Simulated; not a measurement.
# Layer-resolved density of states of 1T-BiSeBr bilayer

The density of states of 1T-BiSeBr bilayer, projected onto the atoms of each layer (PBE-D3(BJ), 12 × 12 k-points in the plane). Symbols along the top name the layers, the dashed line is the valence edge. The brightest or darkest 1 % of values share one colour.

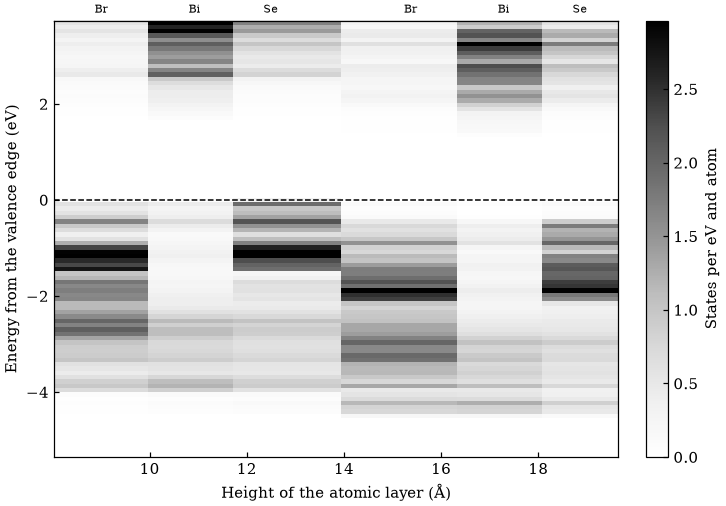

On this mesh of k-points the gap is 1.30 eV, and no layer has states in it. In the top 1 eV of the valence band the Se layer at 12.5 Å has the most states per atom (1.39 per eV), in the lowest 1 eV of the conduction band the Bi layer at 17.3 Å (0.56). Only some of the empty bands were computed, so the map stops below the last of them and may lack states near its top. Spin–orbit coupling is left out. The sheet is a model: the run doesn't tell whether it can be made.

Cost of the run (SCF, bands and DOS, PBE-D3(BJ), BiSeBr, 6 atoms, k-mesh 12×12×1, cutoff 420 eV): 26 s of wall time on 4 threads of Intel Xeon Platinum 8488C (Sapphire Rapids), shared host.
